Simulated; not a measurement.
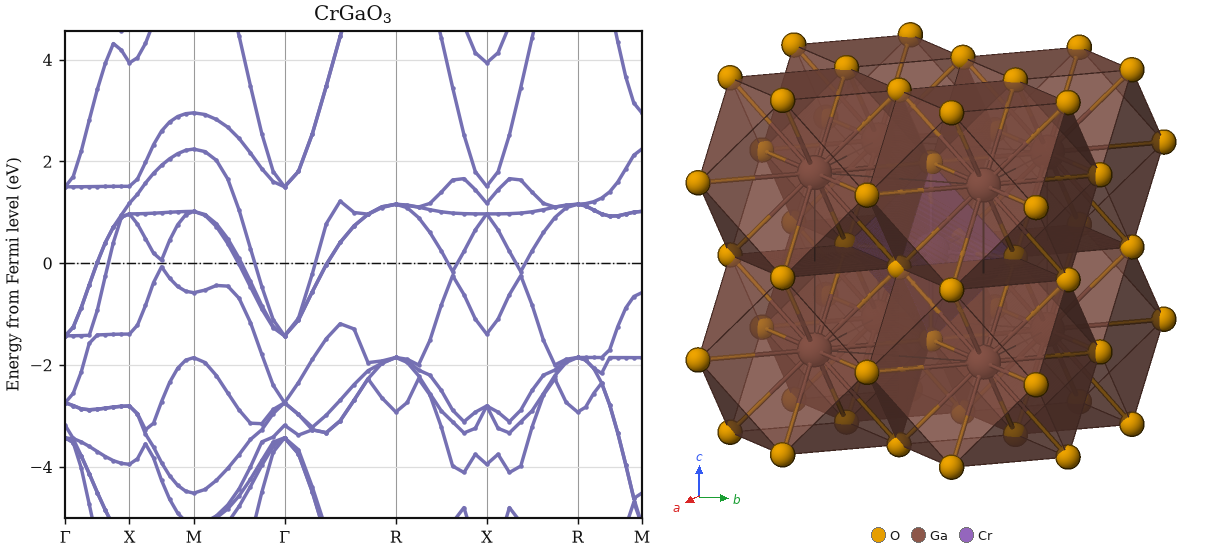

Band structure, beside the structure. Energies are counted from the Fermi level. The path runs straight from each named point to the next.

Structure: CrGaO3, space group Pm-3m, 5 atoms in the cell, a structure borrowed from another compound.

Method: DFT with r2SCAN, PAW plane waves, no spin polarisation, 9×9×9 k mesh, 500 eV cutoff, Fermi-Dirac smearing of 0.1 eV.

### Is there a gap at the Fermi level?

A metal: 3 bands cross the Fermi level along this path.

### Which levels at R lie nearest to the Fermi level?

At R the nearest levels lie 1.85 eV below and 1.16 eV above the Fermi level.

The run has no spin polarisation, so a magnetic state may lie lower. The structure was built from a prototype or by substitution, so it need not be a known phase. The cell is at 31 GPa in this functional.

Run time: the run behind this (5 atoms in its input) needed 41 s (wall time) on one thread (processor not recorded). The program was a development build.
